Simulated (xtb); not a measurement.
Geometry relaxation, with input and output: SiHCl$_{2}$O$_{2}$ (part 3 of 3)

SiHCl$_{2}$O$_{2}$, multiplicity 2, SMILES [O][Si](O)(Cl)Cl; GFN-FF (xtb 6.7.1). The geometry comes from this level: PBE0-D4/def2-TZVP.

Geometry of the input (Å):
```
O  -1.2261  0.1809  1.2116
Si -0.2709  0.0412  -0.1237
O  1.0519  -0.8558  0.1149
Cl -1.2184  -0.7892  -1.6960
Cl 0.1114  2.0120  -0.4342
H  1.5941  -0.6532  0.8812
```

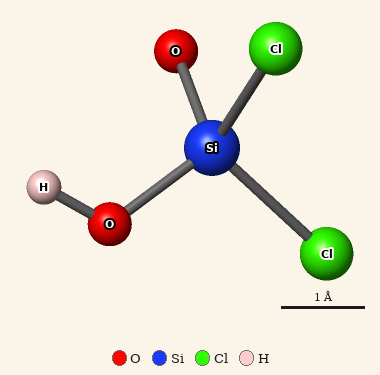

*The starting structure (ball-and-stick view, seen at a tilt).*

Launch command:
```bash
xtb --gff --norestart --wbo -I xtb.inp --ohess normal -P 1 -- geo.gen | tee geo.out
```

### Results in brief

- outcome: converged
- total energy: −0.526500 hartree
- dispersion energy: −0.003464 hartree
- zero-point energy: 0.019332 hartree
- dipole moment: 1.92 D
- wavenumbers, lowest and highest: 138 and 3636 cm⁻¹
- hardware: 1 thread of AMD EPYC (Zen 3), 192 GiB of memory available, shared host
- peak memory: 0.069 GiB

Settings noted for this run: method = gfn-ff; task = optfreq; x = {"max_displacement": 0.1}; partner = base; opt_level = normal.

Cost: the xtb run behind this (6 atoms in its input) needed 0.04 s on one thread of AMD EPYC 7R43 (Zen 3). The machine was shared, so the time is rough.
